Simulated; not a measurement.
# Band gap of Ge4H (hydrogen-terminated (111) film, 8 layers) from density functionals to GW

What gap does each level of theory give for Ge4H (hydrogen-terminated (111) film, 8 layers), and in what time?

Method: density functionals, hybrids and G0W0, plane waves, PAW.

**1. The starting structure**

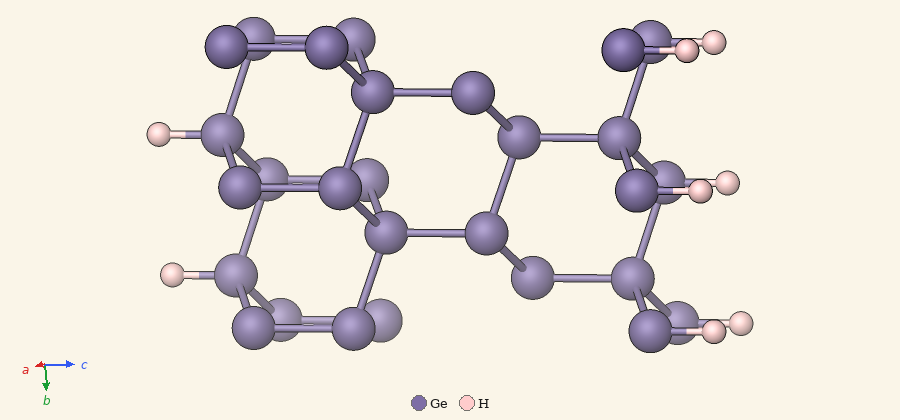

The cell as given, from the side, with the c axis across the page (germanium purple, hydrogen pink). 1×2×1 cells are drawn. Some periodic images of atoms are drawn too.

The cell holds 10 atoms: 8 Ge and 2 H. Its edges and angles: a = 4.041 Å, b = 4.041 Å, c = 50.400 Å, α = 90.0°, β = 90.0°, γ = 120.0°. It derives from Ge. Vacuum lies along c.

The structure was relaxed with PBEsol (ions only). The runs that relaxed it are not among those shown. The Coulomb interaction is cut off across the vacuum.

The logs state that the PAW files were generated under PBE.

**2. PBEsol on the 6×6×1 mesh**

Levels along a band path and on the mesh show where this functional puts the band edges.

This step: DFT, PBEsol, plane waves, PAW; PAW set soft_1.

The input, input.yaml:

```yaml
crystal:
  lattice:
    - [4.0408182696, 0.0, 0.0]
    - [-2.0204091348, 3.4994512736, 0.0]
    - [0.0, 0.0, 50.4]
  atoms:
    - { symbol: Ge, position: [0.3333333333, 0.6666666667, 0.3959602925] }
    - { symbol: Ge, position: [0.0, 0.0, 0.4111748767] }
    - { symbol: Ge, position: [0.0, 0.0, 0.4597187344] }
    - { symbol: Ge, position: [0.6666666667, 0.3333333333, 0.4756680567] }
    - { symbol: Ge, position: [0.6666666667, 0.3333333333, 0.5243319433] }
    - { symbol: Ge, position: [0.3333333333, 0.6666666667, 0.5402812656] }
    - { symbol: Ge, position: [0.3333333333, 0.6666666667, 0.5888251233] }
    - { symbol: Ge, position: [0.0, 0.0, 0.6040397075] }
    - { symbol: H, position: [0.3333333333, 0.6666666667, 0.3651328831] }
    - { symbol: H, position: [0.0, 0.0, 0.6348671169] }
  periodic: [true, true, false]
kpoints:
  mp_grid: { grid: [6, 6, 1] }
  band_path:
    path:
      - [0, 0, 0]
      - [0.5, 0, 0]
      - [0.3333333333333, 0.3333333333333, 0]
      - [0, 0, 0]
    npoints: 10
hamiltonian:
  xc: pbesol
  pseudopotentials: { kind: paw, paw: { folder: soft_1 }, xc_functional: pbe }
scf:
  occupations: { method: fermi_dirac, width: 0.02 }
  n_extra_bands: 7
output:
  eigenvalues: true
  forces: true
  stress: true
  write_density: true
  write_potential: true
  elf: true
  volumetric_format: npy
```

The run is started by

```console
dft run input.yaml --threads 3 --pin off --max-ram 92160MiB --backend cuda --events-out ev --progress --plain --runs-dir out --devices 1 --max-vram 13GiB
```

Numbers of over 12 decimals in the logs are rounded to 6 here.

Log:

```text
scf.n_extra_bands = 7 over 57 filled bands (N_el = 114.0): the run solves 64 bands
GPUs: using 1 of 1 available (devices: 1).
Engine: dft, x86_64-unknown-linux-gnu
Pseudopotentials: kind: paw
Pseudopotential: Ge, paw, valence charge 14, recommended cutoff 420 eV (normal), soft_1/Ge.paw
Pseudopotential: H, paw, valence charge 1, recommended cutoff 420 eV (normal), soft_1/H.paw
Functional definition: PBEsol
  exchange = pbesol_x
  correlation = pbesol_c
device memory: the entry about to start is reckoned to put 6.7 GiB on a device that reports 44.3 GiB free (of which the cap on the GPU budget leaves the run 13.0 GiB)
GPU FFT provider: cuFFT
GPU libraries: cuBLAS 13.8.2, cuFFT 12.4.0, cuSOLVER 12.3.4
Crystal: 10 atoms, lattice volume = 712.689 Å³
Basis set: ecut = 420 eV, 13969 PW (Γ), exchange–correlation on 60×60×720 points (8 copies of the dense FFT grid, shifted against one another)
Bands: 64, of which v1, the nominal top of the filled ones, is band 57 counted from 1 (56 counted from 0)
Symmetry: 12 space group operations
Space group: P-3m1 (ITA 164), of the structure as read, at distance tolerance 8.9e-5 Å
k-points: 7 of 36
Non-local potential: Ge, projectors of the file, l = 0: 2, l = 1: 2, l = 2: 3, l = 3: 1
Non-local potential: H, projectors of the file, l = 0: 2, l = 1: 1
PAW form: soft (Blöchl's): semilocal exchange-correlation on the pseudo side does not see the compensation charge
PAW frozen core: Ge, regenerated for the run's functional, and the local potential with it (the file was generated under x = pbe(κ = 0.804, μ = 0.219515), c = pbe(β = 0.066725))
PAW one-centre angular grid: Ge, 590 points (default); XC on 64 Gauss nodes
PAW one-centre angular grid: H, 110 points (default); XC on 64 Gauss nodes
Initial density: superposition of atomic densities (neutral atoms: chi_scale 0, normalization atom)
Initial wavefunctions: pseudopotential atomic-orbital guess
GPU buffer pool allocated for 324000 grid points (all kernels)
GPU transforms: local potential and band sums: pruned to the plane-wave sphere, on 27×27×360
Functional: x = pbesol(κ = 0.804, μ = 0.123457), c = pbesol(β = 0.046)
iter 1 solved again at ethr=2.70e-3 eV; its pass at ethr=3.10e-3 eV (dr2=3.08e0 eV) is discarded
SCF iter   1: F=—  HF=-34059.369612 eV  |F-HF|=—  |Δ(HF+E_count)|=         —  Δρ=2.27e-2  dr2=3.05e0  ethr=2.70e-3  ⟨swp⟩=1.1  Hψ=2582  notcnv=0
preconditioner: auto → Resta (q_TF=auto, 2.010 Å⁻¹)  ε∞=1.5  [insulator: Δε(μ)=0.317 eV  Ē_g=21.215 eV  σ=0.020 eV  W_gap=1.00  n_scr=122 (ndim 8)  ℏωp=14.9 eV  f_vac=0.696  D(μ)=0.00/eV (n_scr^D=0)  ε∞_Penn≈1.5  vacuum switching on, ρ_ref=3.3e-2 e/Å³]
SCF iter   2: F=—  HF=-34058.780586 eV  |F-HF|=—  |Δ(HF+E_count)|=   5.89e-1  Δρ=1.06e-2  dr2=6.64e-1  ethr=2.67e-3  ⟨swp⟩=3.0  Hψ=607  notcnv=0
SCF iter   3: F=—  HF=-34058.760344 eV  |F-HF|=—  |Δ(HF+E_count)|=   2.02e-2  Δρ=3.11e-3  dr2=9.33e-1  ethr=5.82e-4  ⟨swp⟩=4.0  Hψ=834  notcnv=0  defer=10
SCF iter   4: F=—  HF=-34058.648377 eV  |F-HF|=—  |Δ(HF+E_count)|=   1.12e-1  Δρ=1.22e-3  dr2=2.06e-2  ethr=5.82e-4  ⟨swp⟩=4.3  Hψ=699  notcnv=0  defer=10
SCF iter   5: F=—  HF=-34058.646045 eV  |F-HF|=—  |Δ(HF+E_count)|=   2.33e-3  Δρ=5.34e-4  dr2=1.46e-3  ethr=1.81e-5  ⟨swp⟩=3.6  Hψ=715  notcnv=0  defer=11
SCF iter   6: F=—  HF=-34058.646275 eV  |F-HF|=—  |Δ(HF+E_count)|=   2.30e-4  Δρ=1.89e-4  dr2=1.46e-4  ethr=1.28e-6  ⟨swp⟩=3.1  Hψ=686  notcnv=0  defer=11
SCF iter   7: F=—  HF=-34058.646303 eV  |F-HF|=—  |Δ(HF+E_count)|=   2.81e-5  Δρ=3.17e-5  dr2=7.51e-6  ethr=1.29e-7  ⟨swp⟩=2.9  Hψ=805  notcnv=0  defer=11
SCF iter   8: F=—  HF=-34058.646573 eV  |F-HF|=—  |Δ(HF+E_count)|=   2.70e-4  Δρ=1.09e-5  dr2=7.29e-7  ethr=6.59e-9  ⟨swp⟩=3.1  Hψ=859  notcnv=0  defer=11
SCF iter   9: F=-34058.646573 eV  HF=-34058.646573 eV  |F-HF|=8.20e-8  |Δ(HF+E_count)|=   5.98e-7  Δρ=2.88e-6  dr2=8.52e-8  ethr=8.77e-11  ⟨swp⟩=22.1  Hψ=4938  notcnv=0
SCF 1 converged in 9 iterations: F = -34058.646573 eV  dr2 = 8.52e-8
[...]
device memory: the entry about to start is reckoned to put 4.8 GiB on a device that reports 46.5 GiB free (of which the cap on the GPU budget leaves the run 13.0 GiB)
NSCF: frozen V_eff on 31 k-points
WARN: The output density's exchange-correlation potential varies sharply where the density is thin. Do not read a vacuum level from v_tot or v_xc, or from such a field of the output density. On a cell that repeats whose density bears no net charge and no dipole along the vacuum's axis use v_es (v_loc + v_h of the components); under efield.dipole_correction with no amplitude use v_es + v_field, which holds any externa [...]
SCF converged after 9 iterations
Free energy (F): -34058.646573 eV
Harris-Foulkes:  -34058.646573 eV  (|F-HF|=8.20e-8)
Internal energy: -34058.646496 eV  (E = F + TS)
E sigma→0 (E₀):  -34058.646535 eV
Entropy (-TS):   -0.000077 eV (-0.008 meV/atom)
Fermi energy:    -4.292068 eV
--- Per-component energies (eV) ---
  E_band       = -2642.366251
  E_kinetic    = 766.807263
  E_local      = -706798.259315  (includes V_loc(G=0)·N_el)
  E_nonlocal   = 1758.934988
  E_hartree    = 352256.033842
  E_xc         = -583.806570
  E_vxc        = -540.935982  (∫ρ·V_xc dr)
  E_paw        = -15783.668735  (= ΣΔE_a)
  E_vpaw       = -2340.893812  (= ΣTr[D̂ρ^β])
  E_aug_tail   = -0.001682  (compensation charges beyond the density's cutoff)
  E_ewald      = 334317.970210
  E_core_change = 7.343502  (= ΣΔE_core)
  E_smearing   = -0.000077  (= −TS)
  E_closure    = 0.000000  (closes the sum)
  Σ components = -34058.646573   (vs F -34058.646573, Δ=0.00e0)
--- Forces (eV/Å), atoms counted from 1 ---
  atom   1  Ge     0.00000000     0.00000000     0.00246143
  atom   2  Ge    -0.00000000    -0.00000000     0.00284591
  atom   3  Ge     0.00000000     0.00000000     0.00066368
  atom   4  Ge     0.00000000    -0.00000000    -0.00168203
  atom   5  Ge    -0.00000000     0.00000000     0.00168203
  atom   6  Ge     0.00000000    -0.00000000    -0.00066368
  atom   7  Ge     0.00000000     0.00000000    -0.00284591
  atom   8  Ge     0.00000000    -0.00000000    -0.00246143
  atom   9  H     -0.00000000    -0.00000000    -0.00527450
  atom  10  H      0.00000000     0.00000000     0.00527450
  max |Σ_I F_I| component: 1.85e-17 eV/Å
--- 2D stress c σ (N/m, compression-positive) ---
       -1.660208       0.000000       0.000000
        0.000000      -1.660208       0.000000
        0.000000       0.000000       0.000000
  P = ½ c Tr σ = -1.6602 N/m
--- Band table (eV; the first three rows and the last of 7) ---
  k-point 0: bands = [... 53 lower, -4.8408, -4.8408, -4.4108, -4.4108, -4.1873, -3.9888, -3.7817, -3.5956, ... 3 higher]
  k-point 1: bands = [... 53 lower, -5.8072, -5.3095, -5.2745, -4.8351, -2.8621, -2.7125, -2.6003, -2.5008, ... 3 higher]
  k-point 2: bands = [... 53 lower, -6.5338, -6.0080, -5.8810, -5.5106, -3.3831, -3.2578, -2.9924, -2.6502, ... 3 higher]
  k-point 6: bands = [... 53 lower, -7.7699, -6.7169, -6.7169, -6.6934, -2.2474, -2.1305, -2.1305, -0.7229, ... 3 higher]
  ° read free of the cell's end (the report's vacuum.weakly_bound_levels)
```

The job ended after 8.4 s (1 × NVIDIA H100 80GB HBM3 (shared by 6 runs) with 3 threads of AMD EPYC 7R13 (Zen 3), shared host; peak memory 1.3 GiB).

Numbers from this step:

```yaml
filled_bands: 57
gap: 0.2235 eV
valence_top_at: Γ
conduction_bottom_at: Γ
least_direct_gap: 0.2235 eV
cell_height: 50.40 Å
thickness_between_outer_atoms: 13.59 Å
ionisation_potential_top_face: 4.411 eV
electron_affinity_top_face: 4.187 eV
```

Over mesh and path the gap is 0.223 eV, direct, at k = Γ. The program's warnings for this run: xc potential rough in thin density.

**3. PBEsol+SOC on the 6×6×1 mesh**

This run has two-component orbitals with spin-orbit coupling.

This step: DFT, PBEsol with spin-orbit coupling, plane waves, PAW; PAW set soft_1.

Edit input.yaml of step 2 so:

```diff
@@ -20,14 +20,13 @@
   band_path:
-    path:
-      - [0, 0, 0]
-      - [0.5, 0, 0]
-      - [0.3333333333333, 0.3333333333333, 0]
-      - [0, 0, 0]
-    npoints: 10
+    path: [[0.0, 0.0, 0.0], [0.5, 0.0, 0.0], [0.3333333333, 0.3333333333, 0.0]]
+    npoints: 1
 hamiltonian:
   xc: pbesol
-  pseudopotentials: { kind: paw, paw: { folder: soft_1 }, xc_functional: pbe }
+  pseudopotentials: { kind: paw_fr, paw: { folder: soft_1 }, xc_functional: pbe }
 scf:
   occupations: { method: fermi_dirac, width: 0.02 }
-  n_extra_bands: 7
+  n_extra_bands: 14
+magnetization:
+  noncollinear: true
+  spin_orbit: true
 output:
@@ -36,5 +35 @@
   stress: true
-  write_density: true
-  write_potential: true
-  elf: true
-  volumetric_format: npy
```

Log:

```text
[...]
GPUs: using 1 of 1 available (devices: 1).
[...]
non-collinear run that drives no moment, with spin-orbit: no starting moment large enough to seed its density (crystal.atoms[].spin), no starting occupations that ask for one, no magnetisation constraint and no magnetic field, so the semilocal B_xc is pinned to zero
[...]
GPU FFT provider: cuFFT
GPU libraries: cuBLAS 13.8.2, cuFFT 12.4.0, cuSOLVER 12.3.4
Crystal: 10 atoms, lattice volume = 712.689 Å³
Basis set: ecut = 420 eV, 13969 PW (Γ), exchange–correlation on 60×60×720 points (8 copies of the dense FFT grid, shifted against one another)
Bands: 128, of which v1, the nominal top of the filled ones, is band 114 counted from 1 (113 counted from 0)
Symmetry: 12 space group operations + 12 with time reversal
[...]
k-points: 7 of 36
[...]
atom   8  Ge     0.00000000    -0.00000000    -0.00242208
  atom   9  H     -0.00000000    -0.00000000    -0.00349993
  atom  10  H      0.00000000     0.00000000     0.00349993
  max |Σ_I F_I| component: 1.85e-17 eV/Å
--- 2D stress c σ (N/m, compression-positive) ---
       -1.668762      -0.000000      -0.000000
        0.000000      -1.668762       0.000000
        0.000000       0.000000       0.000000
  P = ½ c Tr σ = -1.6688 N/m
--- Band table (eV; the first three rows and the last of 7) ---
  k-point 0: bands = [... 110 lower, -4.4955, -4.4955, -4.3141, -4.3141, -4.1852, -4.1852, -3.9869, -3.9869, ... 10 higher]
  k-point 1: bands = [... 110 lower, -5.2613, -5.2613, -4.8254, -4.8254, -2.8623, -2.8623, -2.7116, -2.7116, ... 10 higher]
  k-point 2: bands = [... 110 lower, -5.8887, -5.8887, -5.4970, -5.4970, -3.3814, -3.3814, -3.2564, -3.2564, ... 10 higher]
  k-point 6: bands = [... 110 lower, -6.7143, -6.7143, -6.6929, -6.6929, -2.2468, -2.2468, -2.1334, -2.1334, ... 10 higher]
  ° read free of the cell's end (the report's vacuum.weakly_bound_levels)
[key lines of the parts left out:]
SCF converged after 10 iterations
Magnetization: |M| = 0.0000 μB,  M = (+0.0000, +0.0000, +0.0000) μB
Free energy (F): -34059.399456 eV
Fermi energy:    -4.249632 eV
```

The job ended after 12 s (1 × NVIDIA H100 80GB HBM3 (shared by 6 runs) with 3 threads; peak memory 1.3 GiB).

This step gave:

```
gap                             : 0.1289 eV
valence top at                  : Γ
conduction bottom at            : Γ
least direct gap                : 0.1289 eV
cell height                     : 50.40 Å
thickness between outer atoms   : 13.59 Å
ionisation potential (top face) : 4.314 eV
electron affinity (top face)    : 4.185 eV
```

Over mesh and listed points the gap is 0.129 eV, direct, at k = Γ. PBEsol+SOC against PBEsol: 0.129 − 0.223 = −0.094 eV, with the same mesh, set of files (read in its fully relativistic form for the spin-orbit run) and cutoff, and both edges at the same k points. The spin-orbit run sees mesh and listed points alone, so its gap is an upper bound: the coupling can move an edge off these points, and the change over the zone, its sign included where it is small, is not known.

**4. HSE06 on the 6×6×1 mesh**

HSE06 mixes in a quarter of exact exchange at short range.

This step: DFT, HSE06, plane waves, PAW; PAW set soft_1.

Edit input.yaml of step 3 so:

```diff
@@ -23,13 +23,12 @@
 hamiltonian:
-  xc: pbesol
-  pseudopotentials: { kind: paw_fr, paw: { folder: soft_1 }, xc_functional: pbe }
+  xc: hse06
+  pseudopotentials: { kind: paw, paw: { folder: soft_1 } }
 scf:
-  occupations: { method: fermi_dirac, width: 0.02 }
-  n_extra_bands: 14
-magnetization:
-  noncollinear: true
-  spin_orbit: true
+  occupations: { method: fixed }
+  n_extra_bands: 7
 output:
   eigenvalues: true
-  forces: true
-  stress: true
+  write_density: true
+  write_potential: true
+  elf: true
+  volumetric_format: npy
```

Log:

```text
[...]
GPUs: using 1 of 1 available (devices: 1).
[...]
davidson cushion auto → on  (no smearing: the cushion is to keep the highest requested band from converging to the state above it; pin scf.eigensolver.cushion to override)
[...]
GPU FFT provider: cuFFT
GPU libraries: cuBLAS 13.8.2, cuFFT 12.4.0, cuSOLVER 12.3.4
Crystal: 10 atoms, lattice volume = 712.689 Å³
Basis set: ecut = 420 eV, 13969 PW (Γ)
[...]
k-point 0: bands = [... 53 lower, -5.2195, -5.2195, -4.7605, -4.7605, -3.8567, -3.6216, -3.3501, -3.2359, ... 3 higher]
  k-point 1: bands = [... 53 lower, -6.2660, -5.7221, -5.6927, -5.2122, -2.4565, -2.3733, -2.2871, -2.1242, ... 3 higher]
  k-point 2: bands = [... 53 lower, -7.0643, -6.4868, -6.3420, -5.9480, -3.1018, -2.9085, -2.6958, -2.2986, ... 3 higher]
  k-point 6: bands = [... 53 lower, -8.5080, -7.2605, -7.2605, -7.2280, -1.8832, -1.7653, -1.7653, -0.2600, ... 3 higher]
  the weakly bound empty levels are not read free of the cell's end (exact_exchange)
[key lines of the parts left out:]
Free energy (F): -34398.237394 eV
Fermi energy:    -4.760487 eV
```

It took 70 s on 1 × NVIDIA H100 80GB HBM3 (shared by 6 runs) with 3 threads; peak memory 2.2 GiB; 99 s of CPU time.

Numbers from this step:

| Item | Value |
| --- | --- |
| gap | 0.9038 eV |
| valence top at | Γ |
| conduction bottom at | Γ |
| least direct gap | 0.9038 eV |
| ionisation potential (top face) | 4.761 eV |
| electron affinity (top face) | 3.857 eV |
| exact-exchange fraction | 0.25 |

Over mesh and listed points the gap is 0.904 eV, direct, at k = Γ. HSE06 against PBEsol: 0.904 − 0.223 = +0.681 eV. The runs also differ in occupations, so how much of this comes from the functional alone is not known. The program's warnings for this run: xc potential rough in thin density.

**5. G0W0@PBEsol, 6×6×1 mesh, 1051 empty bands, screening to 75 eV, PAW set soft_1 files**

G0W0 replaces the xc potential by a self-energy built once from the orbitals of the start. Levels are corrected in the window of bands that the input names, at points of the mesh.

This step: G0W0 on PBEsol, plane waves, PAW; PAW set soft_1.

Edit input.yaml of step 4 so:

```diff
@@ -19,16 +19,13 @@
   mp_grid: { grid: [6, 6, 1] }
-  band_path:
-    path: [[0.0, 0.0, 0.0], [0.5, 0.0, 0.0], [0.3333333333, 0.3333333333, 0.0]]
-    npoints: 1
 hamiltonian:
-  xc: hse06
-  pseudopotentials: { kind: paw, paw: { folder: soft_1 } }
+  xc: pbesol
+  pseudopotentials: { kind: paw, paw: { folder: soft_1 }, xc_functional: pbe }
 scf:
   occupations: { method: fixed }
-  n_extra_bands: 7
-output:
-  eigenvalues: true
-  write_density: true
-  write_potential: true
-  elf: true
-  volumetric_format: npy
+  convergence: { dr2_threshold: 1.0e-10 }
+gw:
+  n_empty_bands: 1051
+  ecut_chi: 75.0
+  qp_bands: [v3, c3]
+  qp_kpoints: band_edges
+  screening: { model: contour_deformation }
```

Log:

```text
GPUs: using 1 of 1 available (devices: 1).
[...]
GPU FFT provider: cuFFT
GPU libraries: cuBLAS 13.8.2, cuFFT 12.4.0, cuSOLVER 12.3.4
Crystal: 10 atoms, lattice volume = 712.689 Å³
Basis set: ecut = 420 eV, 13969 PW (Γ)
Bands: 69, of which v1, the nominal top of the filled ones, is band 57 counted from 1 (56 counted from 0)
Symmetry: 12 space group operations
[...]
k-points: 7 of 36
[...]
1    56     -5.2744   -14.7820     1.0411   -13.5062  0.6948    -5.5172    -5.5092  root
[...]
6    57     -6.6934   -14.6441     1.6264   -12.7433  0.6801    -6.9792    -6.9677  root
     6    58     -2.2473    -7.6028    -3.8815   -11.6805  0.7043    -2.0452    -2.0511  root
     6    59     -2.1304    -7.5605    -3.8924   -11.6545  0.7010    -1.9229    -1.9288  root
     6    60     -2.1304    -7.5605    -3.8924   -11.6545  0.7010    -1.9229    -1.9288  root
[key lines of the parts left out:]
SCF converged after 13 iterations
Free energy (F): -34058.646593 eV
Fermi energy:    -4.410650 eV
```

Wall time 88 s (1 × NVIDIA H100 80GB HBM3 (shared by 6 runs) with 3 threads); peak memory 4.7 GiB; 2.4 min of CPU time.

Numbers from this step:

```
bands summed                                    : 1108
plane waves in the screening matrix             : 1013
G0W0 gap over the corrected points              : 0.7464 eV
k of the valence top                            : 0, 0, 0
k of the conduction bottom                      : 0, 0, 0
starting gap on the mesh                        : 0.2234 eV
Z at the valence top                            : 0.6997
Z at the conduction bottom                      : 0.7038
least direct G0W0 gap over the corrected points : 0.7464 eV
```

Over 5 of 7 irreducible mesh points the G0W0 gap is 0.746 eV, direct, at k = Γ. The PBEsol gap of this run on the mesh is 0.223 eV. The two states that bound the G0W0 gap lie that far apart at the start, so the correction of the gap is 0.746 − 0.223 = +0.523 eV.

(Part 1 of 2 ends here.)

[Paths, hosts, dates, memory and timing lines, banners, echoed tables and standing remarks are left out of the program output.]

[Logs are printed without paths, hosts, clocks, repeated set-up lines and the standing remarks that a program may print on its own settings, such as how far it seeks lower states.]

[Runs of the session that timed out or met a known fault of the program may be left out.]

[Cells called generated may have been cut or substituted from an entry of the Crystallography Open Database or the Materials Project.]

[Hosts, paths, dates, database ids (printed as entryN), source tags and the programs' standing remarks are cut or masked in the printed files.]
